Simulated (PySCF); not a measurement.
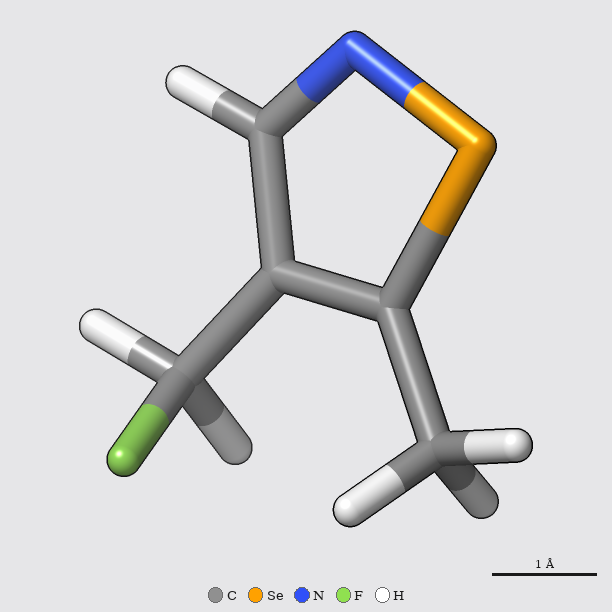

The picture shows a molecular structure as a stick model.

The computed structure is the end point of a GFN2-xTB optimisation. No frequency run is at hand to confirm it as a minimum.

Count the atoms of each element.

Answer. C₅H₆FNSe, 14 atoms: 5 carbon, 6 hydrogen, 1 fluorine, 1 nitrogen and 1 selenium.

Give the symmetry (Schoenflies symbol).

Answer. C1.

Name functional groups in it.

Answer. Among them: C–F bond.

Does it have rings?

Answer. Independent rings (smallest set): 1 of 5 members, 1 of them aromatic.

More results for the same structure follow; atom numbers are the same in all pictures, views and colours differ.

NMR shielding

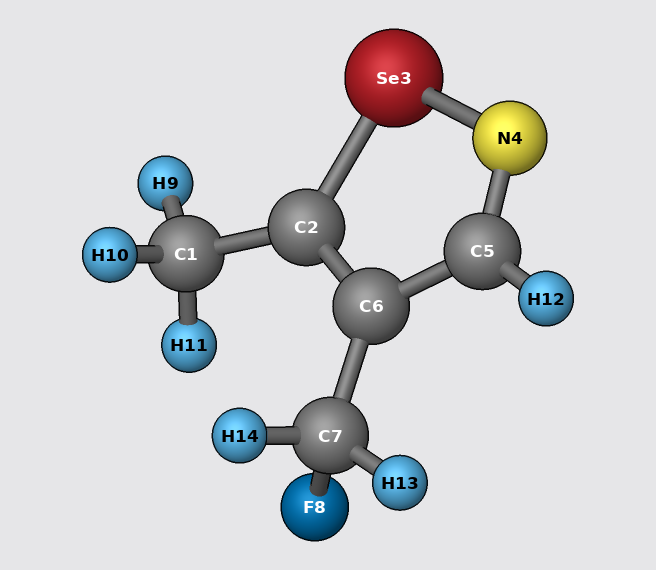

No frequency run is at hand to confirm it as a minimum. Method: GIAO PBE0/pcSseg-1 NMR shielding, non-relativistic, gas phase (PySCF 2.14.0). Principal shieldings σ11 ≤ σ22 ≤ σ33, span Ω = σ33 − σ11, skew κ = 3(σiso − σ22)/Ω.

Give the shielding tensors of the F atoms.

```tsv
atom	σ11	σ22	σ33	σiso	Ω	κ
F8	365.6	416.5	470.4	417.5	104.8	0.03
```

Shieldings and span in ppm.

Polarisability

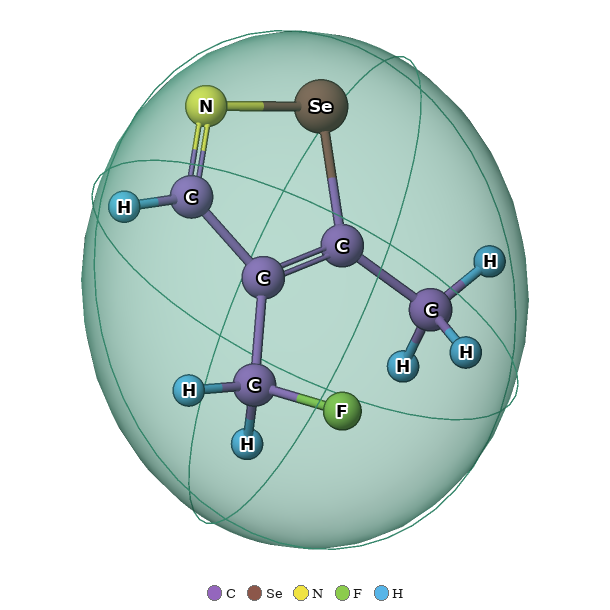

The ellipsoid shows the static dipole polarisability: its half-axes are proportional to the principal values. No frequency run is at hand to confirm it as a minimum. Level of theory: PBE0/def2-SVPD (PySCF 2.14.0).

Give the principal values, the mean and the anisotropy.

Answer. Principal values 61.4, 96.5, 109.2 bohr³; mean 89.0 bohr³ (13.19 Å³); anisotropy 42.9 bohr³, so the longest axis is 1.78 times the shortest.

Quadrupole coupling

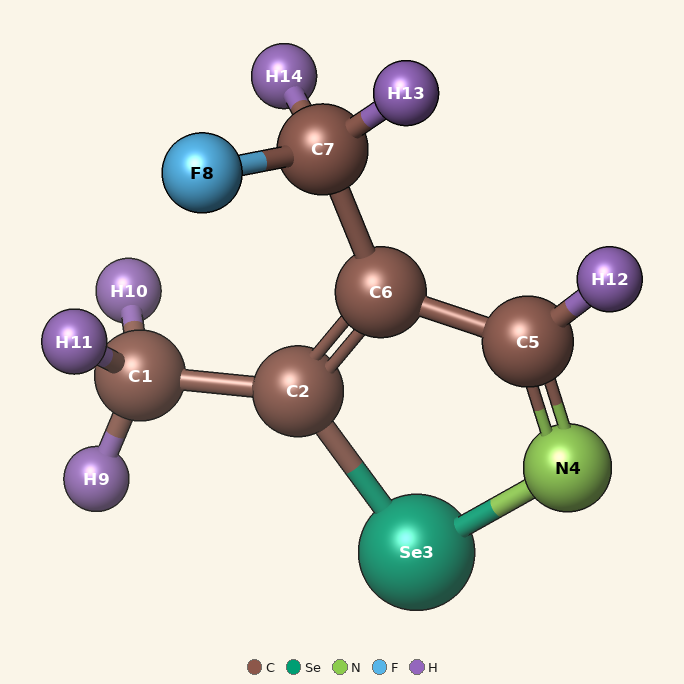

No frequency run is at hand to confirm it as a minimum. Electric field gradients from the ground-state density, PBE0/pcSseg-1 (PySCF 2.14.0), non-relativistic apart from any core potentials.

Give the largest field-gradient component, the quadrupole coupling constant and the asymmetry for 14N at N4 (Q = 20.44 mb).

```
atom  V_zz (a.u.)  e²qQ/h (MHz)     η
  N4       −0.935         −4.49  0.38
```

Ring current

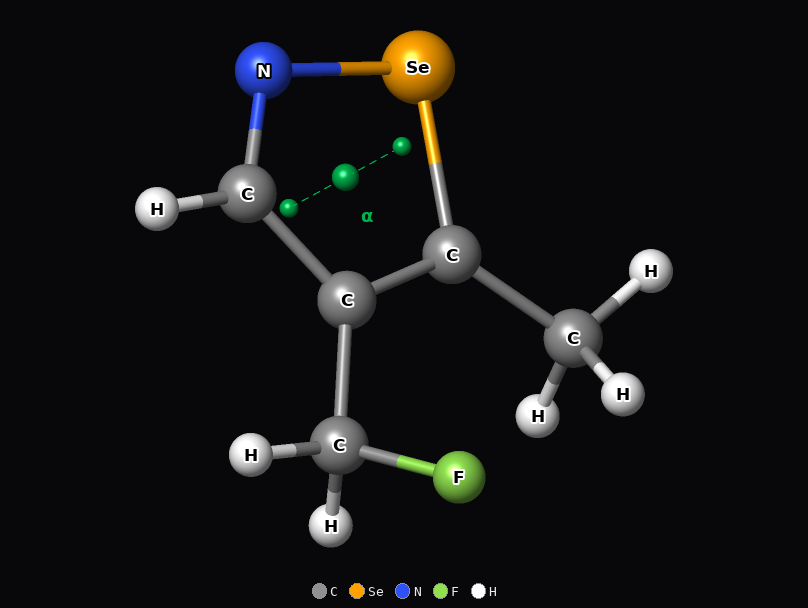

The small points mark where nucleus-independent chemical shifts (NICS) were computed: at the centre of each lettered ring and 1 Å above and below it. No frequency run is at hand to confirm it as a minimum. Method: GIAO PBE0/pcSseg-1 NMR shielding, non-relativistic, gas phase (PySCF 2.14.0).

Give NICS(0), NICS(1) and the out-of-plane component NICS(1)zz for each ring (means of the two sides).

| ring | members | NICS(0) | NICS(1) | NICS(1)zz |
| --- | --- | --- | --- | --- |
| α | C3NSe | −11.4 | −10.8 | −24.3 |

Values in ppm.

What do the values say about the ring currents?

Answer. Ring α: diatropic, as in an aromatic ring. NICS is one index among several.

The geometry is semi-empirical. Around Se such bond lengths and angles can be off by a tenth of an ångström or more and by several degrees, and values that hang on the shape move with them.

Wall-clock times with 14 atoms in the input: PBE0/pcSseg-1 NMR shielding, 33 s; TDDFT PBE0/def2-SVPD, 56 s. They ran on one thread of Arm Neoverse V2. The times give a sense of scale, and aren't a controlled comparison. The hosts were shared, so the times are rough.
